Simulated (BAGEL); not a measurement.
# CrO3 (chromic anhydride) at B3LYP/6-31G(d) (density fitting with qzvpp-jkfit, spherical functions)

Aim: the energy change on altering one bond length of CrO3 (chromic anhydride) at B3LYP/6-31G* (density fitting with qzvpp-jkfit, spherical functions), from 2 runs. 

The results are computed with BAGEL 1.2.2.

**1. The molecule**

CrO3: 4 atoms, total charge 0, spin state singlet. SMILES: `[O]=[Cr](=[O])=[O]`. Geometry: a GFN2-xTB relaxation, a rough one for these elements and not checked as a minimum.

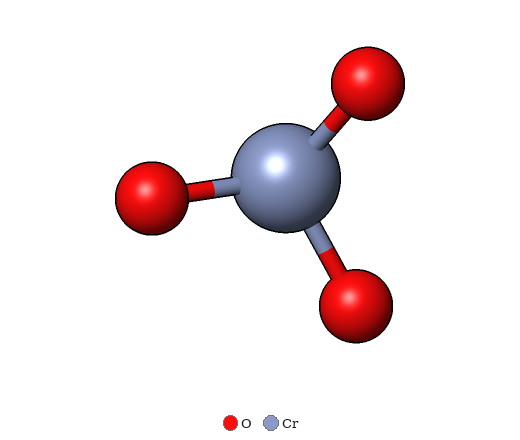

Viewed from a chosen angle; oxygen red, chromium light blue.

**2. The energy at B3LYP/6-31G(d) (density fitting with qzvpp-jkfit, spherical functions)**

The input, dft.json:

```json
{ "bagel" : [

{
  "title" : "molecule",
  "basis" : "6-31gs.json",
  "df_basis" : "qzvpp-jkfit",
  "angstrom" : true,
  "geometry" : [
    { "atom" : "O", "xyz" : [      -1.142520,      -0.593330,       0.760790 ] },
    { "atom" : "Cr", "xyz" : [       0.046860,       0.254560,       0.218400 ] },
    { "atom" : "O", "xyz" : [       1.374790,      -0.560010,       0.182860 ] },
    { "atom" : "O", "xyz" : [      -0.279120,       0.898790,      -1.162050 ] }
  ]
},

{
  "title" : "ks",
  "xc_func" : "b3lyp"
},

{
  "title" : "print",
  "file" : "orbitals.molden",
  "orbitals" : true
}

]}
```

The basis set 6-31G* is read from a file made from the Basis Set Exchange's data (not shown).

Command:

```bash
BAGEL_NUM_THREADS=1 BAGEL dft.json > dft.out
```

The log of the run:

```text
* using 1 threads per process

  ===============================================================
  ===============================================================

  *** Geometry ***

  { "atom" : "O", "xyz" : [     -2.159050,     -1.121231,      1.437685 ] },
  { "atom" : "Cr", "xyz" : [      0.088553,      0.481049,      0.412716 ] },
  { "atom" : "O", "xyz" : [      2.597977,     -1.058266,      0.345555 ] },
  { "atom" : "O", "xyz" : [     -0.527460,      1.698467,     -2.195956 ] },

  Number of auxiliary basis functions:      495

  Since a DF basis is specified, we compute 2- and 3-index integrals:
    o Being stored without compression. Storage requirement is 0.023 GB

  Number of basis functions:       76
  Number of electrons      :       48

    * METHOD: MOLECULE                             0.42

  *** Kohn-Sham DFT ***

    * Removing 6937 points whose weight is below 1.00e-10
    * Grid points: 52687

  === Nuclear Repulsion ===
   234.9661862786

       - DIIS with orbital gradients will be used.

  === KS iteration (b3lyp / 6-31gs.json) ===
      0      -1186.68280979          0.21720180           0.39
      1      -1193.59055279          0.21287442           0.37
      2      -1185.88897333          0.25121025           0.18
      3      -1253.92246563          0.18602571           0.18
      4      -1269.36094356          0.04563337           0.19
      5      -1269.93992705          0.01584392           0.24
      6      -1270.01334235          0.00873661           0.20
      7      -1269.94558287          0.01594225           0.19
      8      -1270.03982866          0.00210514           0.18
      9      -1270.04069994          0.00127828           0.18
     10      -1270.03556576          0.00436399           0.25
     11      -1270.04129952          0.00011564           0.24
     12      -1270.04130382          0.00003592           0.25
     13      -1270.04130429          0.00001707           0.20
     14      -1270.04130435          0.00000749           0.19
     15      -1270.04130437          0.00000239           0.19
     16      -1270.04130437          0.00000071           0.18
     17      -1270.04130437          0.00000049           0.19
     18      -1270.04130437          0.00000031           0.20
     19      -1270.04130437          0.00000030           0.24
     20      -1270.04130437          0.00000008           0.19
     21      -1270.04130437          0.00000009           0.18
     22      -1270.04130437          0.00000003           0.18
     23      -1270.04130437          0.00000001           0.24
    * SCF iteration converged.

    * Permanent dipole moment:
           (   -0.191910,    -1.045785,    -0.896835) a.u.

    * METHOD: KS                                   5.58

    * METHOD: PRINT                                0.02

  ===============================================================
```

It took 6.6 s on 1 thread of Intel Xeon Platinum 8488C (Sapphire Rapids), shared host; peak memory 0.24 GiB.

**3. The distorted shape, same level**

The input, input.json:

```json
{ "bagel" : [

{
  "title" : "molecule",
  "basis" : "6-31gs.json",
  "df_basis" : "qzvpp-jkfit",
  "angstrom" : true,
  "geometry" : [
    { "atom" : "O", "xyz" : [      -1.320900,      -0.720495,       0.842136 ] },
    { "atom" : "Cr", "xyz" : [       0.046860,       0.254560,       0.218400 ] },
    { "atom" : "O", "xyz" : [       1.374790,      -0.560010,       0.182860 ] },
    { "atom" : "O", "xyz" : [      -0.279120,       0.898790,      -1.162050 ] }
  ]
},

{ "title" : "ks", "xc_func" : "b3lyp" },

{ "title" : "print", "file" : "orbitals.molden", "orbitals" : true }

]}
```

The basis set 6-31G* is read from a file made from the Basis Set Exchange's data (not shown).

Command:

```bash
BAGEL_NUM_THREADS=1 BAGEL input.json > input.out
```

The log of the run:

```text
* using 1 threads per process

  ===============================================================
  ===============================================================

  *** Geometry ***

  { "atom" : "O", "xyz" : [     -2.496139,     -1.361538,      1.591406 ] },
  { "atom" : "Cr", "xyz" : [      0.088553,      0.481049,      0.412716 ] },
  { "atom" : "O", "xyz" : [      2.597977,     -1.058266,      0.345555 ] },
  { "atom" : "O", "xyz" : [     -0.527460,      1.698467,     -2.195956 ] },

  Number of auxiliary basis functions:      495

  Since a DF basis is specified, we compute 2- and 3-index integrals:
    o Being stored without compression. Storage requirement is 0.023 GB

  Number of basis functions:       76
  Number of electrons      :       48

    * METHOD: MOLECULE                             0.36

  *** Kohn-Sham DFT ***

    * Removing 6682 points whose weight is below 1.00e-10
    * Grid points: 52942

  === Nuclear Repulsion ===
   224.6053744127

       - DIIS with orbital gradients will be used.

  === KS iteration (b3lyp / 6-31gs.json) ===
      0      -1174.88828119          0.22605784           0.38
      1      -1176.32376695          0.19193741           0.37
      2      -1184.40558983          0.27326796           0.19
      3      -1235.71422041          0.16216703           0.19
      4      -1251.82256860          0.18839816           0.26
      5      -1258.33101618          0.14311786           0.22
      6      -1257.18441966          0.15215245           0.18
      7      -1211.82497110          0.26647733           0.26
      8      -1264.60446450          0.08802238           0.22
      9      -1265.06376352          0.13285233           0.19
     10      -1261.78746401          0.15470341           0.19
     11      -1258.89668321          0.14685910           0.20
     12      -1259.06431938          0.14512293           0.18
     13      -1256.90924731          0.15868856           0.18
     14      -1261.96207672          0.10348045           0.22
     15      -1252.72231252          0.19186903           0.27
     16      -1260.36381276          0.16522625           0.20
     17      -1258.41980936          0.17965142           0.18
     18      -1259.90947729          0.16510917           0.18
     19      -1257.24712314          0.16545364           0.18
     20      -1219.44980021          0.20454175           0.18
     21      -1248.81958774          0.18195656           0.20
     22      -1253.86313431          0.17296140           0.29
     23      -1253.27124885          0.17781587           0.25
     24      -1263.38339653          0.14958001           0.22
     25      -1256.15928196          0.17886450           0.18
     26      -1224.09804236          0.20517466           0.19
[... 41 lines of this table left out ...]
     68      -1270.00927781          0.00000139           0.18
     69      -1270.00927781          0.00000068           0.19
     70      -1270.00927781          0.00000043           0.23
     71      -1270.00927781          0.00000040           0.26
     72      -1270.00927781          0.00000028           0.18
     73      -1270.00927781          0.00000012           0.17
     74      -1270.00927781          0.00000014           0.19
     75      -1270.00927781          0.00000004           0.24
     76      -1270.00927782          0.00000003           0.24
     77      -1270.00927781          0.00000003           0.26
     78      -1270.00927781          0.00000002           0.27
     79      -1270.00927781          0.00000002           0.28
     80      -1270.00927781          0.00000001           0.24
    * SCF iteration converged.

    * Permanent dipole moment:
           (   -0.510641,    -1.220123,    -0.694182) a.u.

    * METHOD: KS                                  17.42

    * METHOD: PRINT                                0.02

  ===============================================================
```

It took 18 s on 1 thread of Intel Xeon Platinum 8488C (Sapphire Rapids), shared host; peak memory 0.23 GiB.

**4. Outcome**

At B3LYP/6-31G* (density fitting with qzvpp-jkfit, spherical functions):

| quantity | value |
| --- | --- |
| first shape: total energy | -1270.04130 Eh |
| first shape: dipole moment | 3.54 D |
| first shape: HOMO energy | -8.59 eV |
| first shape: LUMO energy | -5.16 eV |
| first shape: HOMO–LUMO gap | 3.43 eV |
| distorted shape: total energy | -1270.00928 Eh |
| distorted shape: dipole moment | 3.80 D |
| distorted shape: HOMO energy | -8.21 eV |
| distorted shape: LUMO energy | -5.46 eV |
| distorted shape: HOMO–LUMO gap | 2.75 eV |
| energy change with the O1–Cr2 bond stretched from 1.558 to 1.792 Å | 0.871 eV |

With the O1–Cr2 bond stretched from 1.558 to 1.792 Å the energy rises by 0.87 eV (20.1 kcal/mol). The first shape isn't relaxed at this level, so the change isn't measured from a minimum.
